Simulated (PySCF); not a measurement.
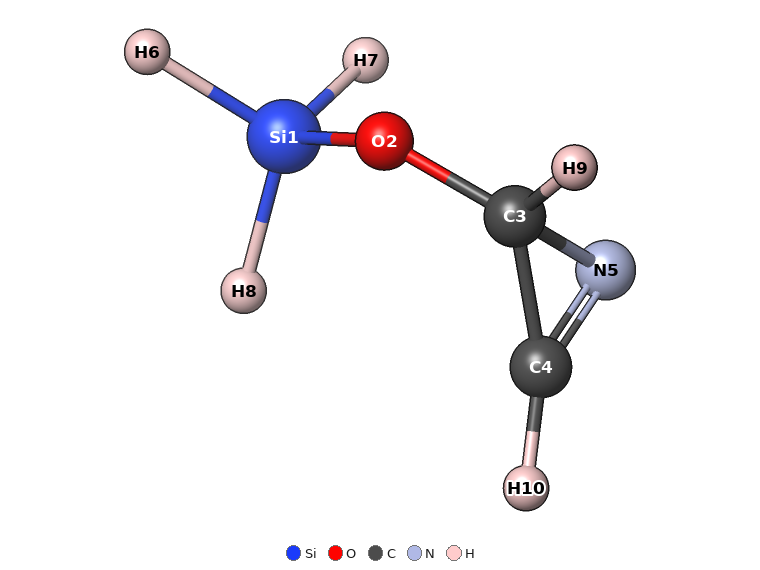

The computed structure is the end point of a PBE0-D3(BJ)/def2-SVP optimisation. No frequency run is at hand to confirm it as a minimum. Electric field gradients from the ground-state density, B3LYP/pcJ-1 (PySCF 2.14.0), non-relativistic apart from any core potentials.

Give the largest field-gradient component, the quadrupole coupling constant and the asymmetry for 17O at O2 (Q = −25.6 mb), 14N at N5 (Q = 20.44 mb), 2H at H6 (Q = 2.86 mb), 2H at H7 (Q = 2.86 mb), 2H at H8 (Q = 2.86 mb), 2H at H9 (Q = 2.86 mb).

```json
{"atom": "O2", "V_zz (a.u.)": "1.683", "e²qQ/h (MHz)": "−10.13", "η": "0.37"}
{"atom": "N5", "V_zz (a.u.)": "0.726", "e²qQ/h (MHz)": "3.49", "η": "0.92"}
{"atom": "H6", "V_zz (a.u.)": "0.139", "e²qQ/h (MHz)": "0.094", "η": "0.03"}
{"atom": "H7", "V_zz (a.u.)": "0.136", "e²qQ/h (MHz)": "0.091", "η": "0.03"}
{"atom": "H8", "V_zz (a.u.)": "0.133", "e²qQ/h (MHz)": "0.090", "η": "0.06"}
{"atom": "H9", "V_zz (a.u.)": "0.278", "e²qQ/h (MHz)": "0.187", "η": "0.12"}
```

Cost: the B3LYP/pcJ-1 indirect spin-spin coupling run behind this (10 atoms in its input) took 22 s on one thread (processor not recorded).
